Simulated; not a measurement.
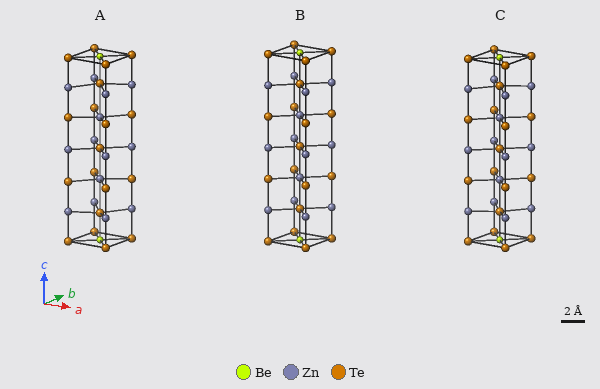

3 geometries from one relaxation of a crystal of BeZn5Te6 (a generated structure, set up in P4/mmm) (coarse preliminary run), in shuffled order. A ball-and-stick model of the cell of the calculation, seen from a free direction.

Theory: DFT PBE, scalar-relativistic, plane waves, PAW. Set-up: plane-wave cutoff 420 eV; k-point mesh 4 × 4 × 1; occupations gaussian; smearing width 0.1 eV; no spin polarisation; cell and atoms relaxed; force threshold 0.04 eV/Å; at most 70 steps.

Put them in the order of the run, from the start to the converged end.

B, C, A. They are steps 0, 1, 5, at +26.4 meV per atom, +7.1 meV per atom relative to the last. The energy falls by 26.4 meV per atom in 4 accepted moves (5 points after the start). The largest force component goes from 0.55 to 0.034 eV/Å. Pressure: −1.32 GPa at the start and −0.12 GPa at the end. The SCF was repeated once at an unchanged geometry on a basis and grid sized afresh for the cell, which shifted the energy by 0.1 meV per atom at most. The largest moves relative to the cell, 0.33 Å, are those of Te atoms. Largest moves by element: Te 0.33 Å, Zn 0.08 Å. Be stays in place. Cell: a = b 4.079 → 4.085 Å (+0.1 %), c 17.306 → 16.971 Å (−1.9 %). Volume −1.7 %. Near-neighbour distances that change, for instance: Be–Te 2.884 → 2.499 Å, Te–Zn 2.884 → 3.132 Å, Te–Zn 2.884 → 2.751 Å, Te–Zn 2.884 → 2.974 Å. Bond angles that change, for instance: Zn–Te–Zn 180.0° → 170.0°, Te–Zn–Te 180.0° → 170.0°, Be–Te–Zn 90.0° → 95.0°. The space group stays P4/mmm (No. 123).

Limits of the set-up: the k-point mesh is coarse for a cell with partly filled bands.

Cost: the PBE cell relaxation behind this (12 atoms in its input) took 30 s (wall time) on one thread of AMD EPYC 9R45 (Zen 5), with a peak memory of 0.66 GiB. Command: `dft run input.yaml --threads 1 --pin off --max-ram 2560MiB --backend cpu --events-out ev --progress --plain --runs-dir out`. The host was shared, so the time is rough. The program was a development build.
